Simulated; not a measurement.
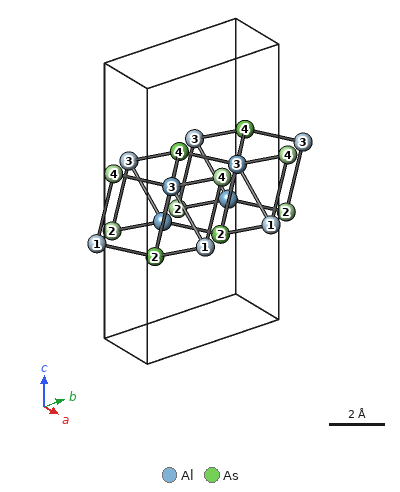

Figure 1. The input geometry (ball-and-stick view of the 1 × 2 repeat of the cell, with the vacuum cut short, seen slightly off an axis; neighbours outside the cell are drawn fainter; atoms are numbered from 1 in the order of the input). An atom can appear more than once, as a periodic image.

# AlAs: geometry relaxation (part 1 of 2)

- system: AlAs (slab, 4 atoms in the cell)
- method: DFT PBE+D3(BJ), scalar-relativistic, plane waves, PAW, PAW set soft_1, no spin polarisation

The input holds or restrains some coordinates. Forces given for the steps count only the free coordinates. Figures and captions count atoms from 1; the log counts them from 0 in places.

**Log**
```
Engine: dft, x86_64-unknown-linux-gnu
Pseudopotentials: kind: paw
Pseudopotential: Al, paw, valence charge 3, recommended cutoff 420 eV (normal), [file]
Pseudopotential: As, paw, valence charge 15, recommended cutoff 420 eV (normal), [file]
Functional definition: PBE
  parameter kappa = 0.804
  parameter beta = 0.06672455060314922
  exchange = pbe_x(kappa = kappa, mu = beta*pi^2/3)
  correlation = pbe_c(beta = beta)
Crystal: 4 atoms, lattice volume = 260.090 Å³
Basis set: ecut = 420 eV, 5125 PW (Γ), exchange–correlation on 54×54×250 points (8 copies of the dense FFT grid, shifted against one another)
Bands: 22, of which v1, the nominal top of the filled ones, is band 18 counted from 1 (17 counted from 0)
Symmetry: 2 space group operations
k-points: 25 of 81 (time reversal used)
Non-local potential: Al, projectors of the file, l = 0: 2, l = 1: 2, l = 2: 1
Non-local potential: As, projectors of the file, l = 0: 2, l = 1: 2, l = 2: 3, l = 3: 1
PAW form: soft (Blöchl's): semilocal exchange-correlation on the pseudo side does not see the compensation charge
PAW one-centre angular grid: Al, 110 points (default); XC on 64 Gauss nodes
PAW one-centre angular grid: As, 590 points (default); XC on 64 Gauss nodes
Initial density: superposition of atomic densities (neutral atoms: chi_scale 0, normalization atom)
Initial wavefunctions: pseudopotential atomic-orbital guess
Functional: x = pbe(κ = 0.804, μ = 0.2195149727645171), c = pbe(β = 0.06672455060314922)
SCF iter   1: F=—  HF=-10789.365462 eV  |F-HF|=—  |Δ(HF+E_count)|=         —  Δρ=2.08e-2  dr2=1.58e0  ethr=3.10e-3  p=0.000 e·Å  D=2.63e-8 V/Å  ΔV_dip=-0.00 eV  dr2_dipole=9.81e-11  V_vac-E_F(+/−)=6.25/6.25 eV  ⟨swp⟩=8.0  Hψ=2992  notcnv=0
efield: sawtooth ramp at fractional position 0.8201 (placed from the atoms, in the widest stretch of the axis that holds none; the zero of the levels goes with the place), width 0.0400; the density the first Hamiltonian is built on has a dipole p = 0.000 e·Å; the dipole correction subtracts the counter field D = 2.63e-8 V/Å, which shifts the + side's vacuum level by -0.00 eV against the − side's; the planar-averaged density in the ramp window peaks in size at 3.9e-7 e/Å³
preconditioner: auto → Resta (q_TF=auto, 1.962 Å⁻¹)  ε∞=2.3  [insulator: Δε(μ)=1.567 eV  Ē_g=8.061 eV  σ=0.050 eV  W_gap=1.00  n_scr=40 (ndim 8)  ℏωp=9.2 eV  f_vac=0.590  D(μ)=0.00/eV (n_scr^D=0)  ε∞_Penn≈2.3  vacuum switching on, ρ_ref=4.7e-3 e/Å³]
SCF iter   2: F=—  HF=-10789.029227 eV  |F-HF|=—  |Δ(HF+E_count)|=   3.36e-1  Δρ=1.06e-2  dr2=3.38e-1  ethr=3.10e-3  p=0.000 e·Å  D=3.35e-6 V/Å  ΔV_dip=-0.00 eV  dr2_dipole=6.13e-9  V_vac-E_F(+/−)=5.58/5.58 eV  ⟨swp⟩=3.0  Hψ=980  notcnv=0
SCF iter   3: F=—  HF=-10788.963772 eV  |F-HF|=—  |Δ(HF+E_count)|=   6.55e-2  Δρ=2.12e-3  dr2=2.34e-2  ethr=9.38e-4  p=-0.000 e·Å  D=-4.70e-5 V/Å  ΔV_dip=0.00 eV  dr2_dipole=7.48e-8  V_vac-E_F(+/−)=4.95/4.95 eV  ⟨swp⟩=4.0  Hψ=1128  notcnv=0
SCF iter   4: F=—  HF=-10788.957424 eV  |F-HF|=—  |Δ(HF+E_count)|=   6.35e-3  Δρ=8.29e-4  dr2=2.43e-3  ethr=6.50e-5  p=0.000 e·Å  D=3.09e-5 V/Å  ΔV_dip=-0.00 eV  dr2_dipole=1.53e-7  V_vac-E_F(+/−)=4.91/4.91 eV  ⟨swp⟩=2.3  Hψ=1124  notcnv=0
SCF iter   5: F=—  HF=-10788.957844 eV  |F-HF|=—  |Δ(HF+E_count)|=   4.20e-4  Δρ=2.33e-4  dr2=1.92e-4  ethr=6.76e-6  p=-0.000 e·Å  D=-1.07e-4 V/Å  ΔV_dip=0.00 eV  dr2_dipole=7.41e-7  V_vac-E_F(+/−)=4.87/4.86 eV  ⟨swp⟩=2.0  Hψ=674  notcnv=0
SCF iter   6: F=—  HF=-10788.957868 eV  |F-HF|=—  |Δ(HF+E_count)|=   2.47e-5  Δρ=8.16e-5  dr2=3.52e-5  ethr=5.32e-7  p=0.000 e·Å  D=2.22e-4 V/Å  ΔV_dip=-0.00 eV  dr2_dipole=4.29e-6  V_vac-E_F(+/−)=4.86/4.86 eV  ⟨swp⟩=3.0  Hψ=1149  notcnv=0
SCF iter   7: F=—  HF=-10788.957893 eV  |F-HF|=—  |Δ(HF+E_count)|=   2.45e-5  Δρ=5.13e-5  dr2=7.07e-5  ethr=9.77e-8  p=-0.001 e·Å  D=-6.05e-4 V/Å  ΔV_dip=0.01 eV  dr2_dipole=2.81e-5  V_vac-E_F(+/−)=4.86/4.85 eV  ⟨swp⟩=2.5  Hψ=893  notcnv=0  recentre
SCF iter   8: F=—  HF=-10788.957884 eV  |F-HF|=—  |Δ(HF+E_count)|=   8.93e-6  Δρ=1.80e-5  dr2=1.17e-6  ethr=9.77e-8  p=0.000 e·Å  D=3.31e-5 V/Å  ΔV_dip=-0.00 eV  dr2_dipole=1.44e-7  V_vac-E_F(+/−)=4.86/4.86 eV  ⟨swp⟩=1.9  Hψ=598  notcnv=0
iter 9 did not close the SCF: its close was put off until two iterations running show no level that it waits for move by more than its bar (scf_convergence_deferred on its scf_iter line)
SCF iter   9: F=-10788.957885 eV  HF=-10788.957885 eV  |F-HF|=4.91e-9  |Δ(HF+E_count)|=   9.23e-7  Δρ=2.99e-6  dr2=2.59e-8  ethr=6.25e-10  p=-0.000 e·Å  D=-8.06e-6 V/Å  ΔV_dip=0.00 eV  dr2_dipole=2.27e-10  V_vac-E_F(+/−)=4.86/4.86 eV  ⟨swp⟩=14.0  Hψ=4621  notcnv=0
iter 10 did not close the SCF: its close was put off until two iterations running show no level that it waits for move by more than its bar (scf_convergence_deferred on its scf_iter line)
SCF iter  10: F=-10788.957885 eV  HF=-10788.957885 eV  |F-HF|=6.49e-10  |Δ(HF+E_count)|=   7.05e-9  Δρ=4.96e-7  dr2=4.52e-10  ethr=7.20e-11  p=-0.000 e·Å  D=-1.02e-5 V/Å  ΔV_dip=0.00 eV  dr2_dipole=2.41e-12  V_vac-E_F(+/−)=4.86/4.86 eV  ⟨swp⟩=7.0  Hψ=3524  notcnv=0
SCF iter  11: F=-10788.957885 eV  HF=-10788.957885 eV  |F-HF|=4.55e-11  |Δ(HF+E_count)|=  7.95e-10  Δρ=1.19e-7  dr2=3.62e-11  ethr=1.25e-12  p=-0.000 e·Å  D=-1.03e-5 V/Å  ΔV_dip=0.00 eV  dr2_dipole=3.17e-14  V_vac-E_F(+/−)=4.86/4.86 eV  ⟨swp⟩=5.6  Hψ=2966  notcnv=0
SCF 1 converged in 11 iterations: F = -10788.957885 eV  dr2 = 3.62e-11
  greatest PAW one-centre occupation: 0.999 electrons in one spin orbital (limit 2), on the As atom at site 3 (counted from 0), in its partial waves of l = 2
relax step   1: F+E_penalty+E_count = -10788.95788475 eV  Δ(F+E_penalty+E_count) = +0.000e0 eV  max|allowed force component| = 8.283e-2 eV/Å  Δτ_max = 0.0000 Å  (11 SCF iters, dr2 threshold 2.25e-7 eV, accepted)
Initial density: handed on by an earlier stage of this run
Initial wavefunctions: those handed on with the density
iter 1 solved again at ethr=1.39e-6 eV; its pass at ethr=3.10e-3 eV (dr2=5.02e-4 eV) is discarded
SCF iter   1: F=—  HF=-10788.959306 eV  |F-HF|=—  |Δ(HF+E_count)|=         —  Δρ=4.45e-4  dr2=5.25e-4  ethr=1.39e-6  p=-0.000 e·Å  D=-1.03e-5 V/Å  ΔV_dip=0.00 eV  dr2_dipole=4.61e-5  V_vac-E_F(+/−)=4.86/4.86 eV  ⟨swp⟩=2.0  Hψ=1951  notcnv=0
efield: sawtooth ramp at fractional position 0.8201 (handed on by an earlier solve), width 0.0400; the density the first Hamiltonian is built on has a dipole p = -0.000 e·Å; the dipole correction subtracts the counter field D = -1.03e-5 V/Å, which shifts the + side's vacuum level by +0.00 eV against the − side's; the planar-averaged density in the ramp window peaks in size at 4.5e-7 e/Å³
preconditioner: auto → Resta (q_TF=auto, 1.962 Å⁻¹)  ε∞=2.4  [insulator: Δε(μ)=1.340 eV  Ē_g=7.850 eV  σ=0.050 eV  W_gap=1.00  n_scr=40 (ndim 8)  ℏωp=9.2 eV  f_vac=0.610  D(μ)=0.00/eV (n_scr^D=0)  ε∞_Penn≈2.4  vacuum switching on, ρ_ref=4.5e-3 e/Å³]
SCF iter   2: F=—  HF=-10788.959287 eV  |F-HF|=—  |Δ(HF+E_count)|=   1.94e-5  Δρ=2.12e-4  dr2=2.74e-4  ethr=1.39e-6  p=0.002 e·Å  D=1.65e-3 V/Å  ΔV_dip=-0.03 eV  dr2_dipole=9.55e-5  V_vac-E_F(+/−)=4.84/4.87 eV  ⟨swp⟩=2.0  Hψ=641  notcnv=0
SCF iter   3: F=—  HF=-10788.959192 eV  |F-HF|=—  |Δ(HF+E_count)|=   9.53e-5  Δρ=1.68e-4  dr2=2.13e-4  ethr=7.62e-7  p=-0.001 e·Å  D=-4.71e-4 V/Å  ΔV_dip=0.01 eV  dr2_dipole=6.05e-5  V_vac-E_F(+/−)=4.86/4.85 eV  ⟨swp⟩=2.0  Hψ=602  notcnv=0
SCF iter   4: F=—  HF=-10788.959172 eV  |F-HF|=—  |Δ(HF+E_count)|=   1.92e-5  Δρ=3.34e-5  dr2=2.86e-6  ethr=5.92e-7  p=0.000 e·Å  D=2.43e-4 V/Å  ΔV_dip=-0.00 eV  dr2_dipole=2.41e-7  V_vac-E_F(+/−)=4.86/4.86 eV  ⟨swp⟩=1.8  Hψ=584  notcnv=0
SCF iter   5: F=-10788.959173 eV  HF=-10788.959173 eV  |F-HF|=5.91e-8  |Δ(HF+E_count)|=   1.79e-7  Δρ=9.04e-6  dr2=2.44e-7  ethr=1.19e-9  p=0.000 e·Å  D=8.37e-5 V/Å  ΔV_dip=-0.00 eV  dr2_dipole=1.73e-9  V_vac-E_F(+/−)=4.86/4.86 eV  ⟨swp⟩=11.2  Hψ=4689  notcnv=0
SCF 2 converged in 5 iterations: F = -10788.959173 eV  dr2 = 2.44e-7
  greatest PAW one-centre occupation: 0.999 electrons in one spin orbital (limit 2), on the As atom at site 1 (counted from 0), in its partial waves of l = 2
relax step   2: F+E_penalty+E_count = -10788.95917254 eV  Δ(F+E_penalty+E_count) = -1.288e-3 eV  max|allowed force component| = 3.328e-2 eV/Å  Δτ_max = 0.0194 Å  (5 SCF iters, dr2 threshold 4.29e-7 eV, accepted)
SCF iter   1: F=—  HF=-10788.959405 eV  |F-HF|=—  |Δ(HF+E_count)|=         —  Δρ=1.86e-4  dr2=2.13e-4  ethr=2.51e-6  p=0.000 e·Å  D=8.37e-5 V/Å  ΔV_dip=-0.00 eV  dr2_dipole=1.84e-6  V_vac-E_F(+/−)=4.86/4.87 eV  ⟨swp⟩=2.3  Hψ=1262  notcnv=0
efield: sawtooth ramp at fractional position 0.8201 (handed on by an earlier solve), width 0.0400; the density the first Hamiltonian is built on has a dipole p = 0.000 e·Å; the dipole correction subtracts the counter field D = 8.37e-5 V/Å, which shifts the + side's vacuum level by -0.00 eV against the − side's; the planar-averaged density in the ramp window peaks in size at 4.7e-7 e/Å³
preconditioner: auto → Resta (q_TF=auto, 1.962 Å⁻¹)  ε∞=2.4  [insulator: Δε(μ)=1.349 eV  Ē_g=7.848 eV  σ=0.050 eV  W_gap=1.00  n_scr=40 (ndim 8)  ℏωp=9.2 eV  f_vac=0.609  D(μ)=0.00/eV (n_scr^D=0)  ε∞_Penn≈2.4  vacuum switching on, ρ_ref=4.5e-3 e/Å³]
SCF iter   2: F=—  HF=-10788.959368 eV  |F-HF|=—  |Δ(HF+E_count)|=   3.65e-5  Δρ=7.47e-5  dr2=1.97e-5  ethr=5.91e-7  p=-0.000 e·Å  D=-2.57e-4 V/Å  ΔV_dip=0.00 eV  dr2_dipole=2.85e-6  V_vac-E_F(+/−)=4.87/4.87 eV  ⟨swp⟩=2.0  Hψ=830  notcnv=0
SCF iter   3: F=—  HF=-10788.959276 eV  |F-HF|=—  |Δ(HF+E_count)|=   9.26e-5  Δρ=4.74e-5  dr2=1.25e-5  ethr=5.47e-8  p=0.000 e·Å  D=1.55e-4 V/Å  ΔV_dip=-0.00 eV  dr2_dipole=3.39e-6  V_vac-E_F(+/−)=4.87/4.87 eV  ⟨swp⟩=2.0  Hψ=684  notcnv=0
SCF iter   4: F=—  HF=-10788.959276 eV  |F-HF|=—  |Δ(HF+E_count)|=   2.16e-7  Δρ=2.57e-5  dr2=5.15e-6  ethr=3.48e-8  p=-0.000 e·Å  D=-1.85e-4 V/Å  ΔV_dip=0.00 eV  dr2_dipole=1.69e-6  V_vac-E_F(+/−)=4.87/4.87 eV  ⟨swp⟩=1.9  Hψ=605  notcnv=0
SCF iter   5: F=—  HF=-10788.959276 eV  |F-HF|=—  |Δ(HF+E_count)|=   6.88e-8  Δρ=1.24e-5  dr2=9.28e-7  ethr=1.43e-8  p=-0.000 e·Å  D=-9.07e-5 V/Å  ΔV_dip=0.00 eV  dr2_dipole=2.79e-7  V_vac-E_F(+/−)=4.87/4.87 eV  ⟨swp⟩=1.7  Hψ=610  notcnv=0
SCF iter   6: F=—  HF=-10788.959276 eV  |F-HF|=—  |Δ(HF+E_count)|=   5.90e-8  Δρ=3.47e-6  dr2=8.13e-8  ethr=2.58e-9  p=-0.000 e·Å  D=-3.94e-5 V/Å  ΔV_dip=0.00 eV  dr2_dipole=2.42e-8  V_vac-E_F(+/−)=4.87/4.87 eV  ⟨swp⟩=1.9  Hψ=637  notcnv=0
SCF iter   7: F=-10788.959276 eV  HF=-10788.959276 eV  |F-HF|=5.78e-10  |Δ(HF+E_count)|=   1.12e-8  Δρ=5.99e-7  dr2=2.21e-9  ethr=1.92e-10  p=-0.000 e·Å  D=-2.13e-5 V/Å  ΔV_dip=0.00 eV  dr2_dipole=5.84e-10  V_vac-E_F(+/−)=4.87/4.87 eV  ⟨swp⟩=10.3  Hψ=3837  notcnv=0
SCF 3 converged in 7 iterations: F = -10788.959276 eV  dr2 = 2.21e-9
relax step   3: F+E_penalty+E_count = -10788.95927591 eV  Δ(F+E_penalty+E_count) = -1.034e-4 eV  max|allowed force component| = 1.369e-2 eV/Å  Δτ_max = 0.0080 Å  (7 SCF iters, accepted)
SCF iter   1: F=—  HF=-10788.959425 eV  |F-HF|=—  |Δ(HF+E_count)|=         —  Δρ=1.12e-4  dr2=5.68e-5  ethr=1.92e-6  p=-0.000 e·Å  D=-2.13e-5 V/Å  ΔV_dip=0.00 eV  dr2_dipole=2.42e-6  V_vac-E_F(+/−)=4.86/4.86 eV  ⟨swp⟩=2.0  Hψ=1247  notcnv=0
efield: sawtooth ramp at fractional position 0.8201 (handed on by an earlier solve), width 0.0400; the density the first Hamiltonian is built on has a dipole p = -0.000 e·Å; the dipole correction subtracts the counter field D = -2.13e-5 V/Å, which shifts the + side's vacuum level by +0.00 eV against the − side's; the planar-averaged density in the ramp window peaks in size at 4.5e-7 e/Å³
preconditioner: auto → Resta (q_TF=auto, 1.962 Å⁻¹)  ε∞=2.4  [insulator: Δε(μ)=1.348 eV  Ē_g=7.850 eV  σ=0.050 eV  W_gap=1.00  n_scr=40 (ndim 8)  ℏωp=9.2 eV  f_vac=0.609  D(μ)=0.00/eV (n_scr^D=0)  ε∞_Penn≈2.4  vacuum switching on, ρ_ref=4.5e-3 e/Å³]
SCF iter   2: F=—  HF=-10788.959335 eV  |F-HF|=—  |Δ(HF+E_count)|=   8.96e-5  Δρ=4.93e-5  dr2=1.38e-5  ethr=1.58e-7  p=0.001 e·Å  D=3.63e-4 V/Å  ΔV_dip=-0.01 eV  dr2_dipole=4.59e-6  V_vac-E_F(+/−)=4.86/4.87 eV  ⟨swp⟩=2.0  Hψ=830  notcnv=0
SCF iter   3: F=—  HF=-10788.959325 eV  |F-HF|=—  |Δ(HF+E_count)|=   1.02e-5  Δρ=3.79e-5  dr2=1.01e-5  ethr=3.84e-8  p=-0.000 e·Å  D=-1.01e-4 V/Å  ΔV_dip=0.00 eV  dr2_dipole=2.87e-6  V_vac-E_F(+/−)=4.86/4.86 eV  ⟨swp⟩=2.0  Hψ=656  notcnv=0
SCF iter   4: F=—  HF=-10788.959324 eV  |F-HF|=—  |Δ(HF+E_count)|=   9.19e-7  Δρ=1.74e-5  dr2=5.72e-7  ethr=2.81e-8  p=0.000 e·Å  D=8.34e-5 V/Å  ΔV_dip=-0.00 eV  dr2_dipole=3.03e-8  V_vac-E_F(+/−)=4.86/4.86 eV  ⟨swp⟩=1.8  Hψ=582  notcnv=0
SCF iter   5: F=—  HF=-10788.959324 eV  |F-HF|=—  |Δ(HF+E_count)|=   1.13e-7  Δρ=4.04e-6  dr2=3.95e-8  ethr=1.59e-9  p=0.000 e·Å  D=3.28e-5 V/Å  ΔV_dip=-0.00 eV  dr2_dipole=1.43e-10  V_vac-E_F(+/−)=4.86/4.86 eV  ⟨swp⟩=2.0  Hψ=735  notcnv=0
SCF iter   6: F=-10788.959324 eV  HF=-10788.959324 eV  |F-HF|=5.29e-10  |Δ(HF+E_count)|=   1.32e-8  Δρ=7.73e-7  dr2=2.28e-9  ethr=8.40e-11  p=0.000 e·Å  D=1.87e-5 V/Å  ΔV_dip=-0.00 eV  dr2_dipole=1.68e-10  V_vac-E_F(+/−)=4.86/4.86 eV  ⟨swp⟩=10.0  Hψ=3772  notcnv=0
SCF 4 converged in 6 iterations: F = -10788.959324 eV  dr2 = 2.28e-9
relax step   4: F+E_penalty+E_count = -10788.95932420 eV  Δ(F+E_penalty+E_count) = -4.829e-5 eV  max|allowed force component| = 7.833e-4 eV/Å  Δτ_max = 0.0042 Å  (6 SCF iters, accepted)
```

The PBE+D3(BJ) relaxation behind this (4 atoms in its input) needed 42 s on one thread of Intel Xeon Platinum 8488C (Sapphire Rapids), with a peak memory of 0.54 GiB. The command was `dft run input.yaml --threads 1 --pin off --max-ram 3072MiB --backend cpu --events-out ev --progress --plain --runs-dir out`. The host was shared, so the time is rough. The program was a development build.
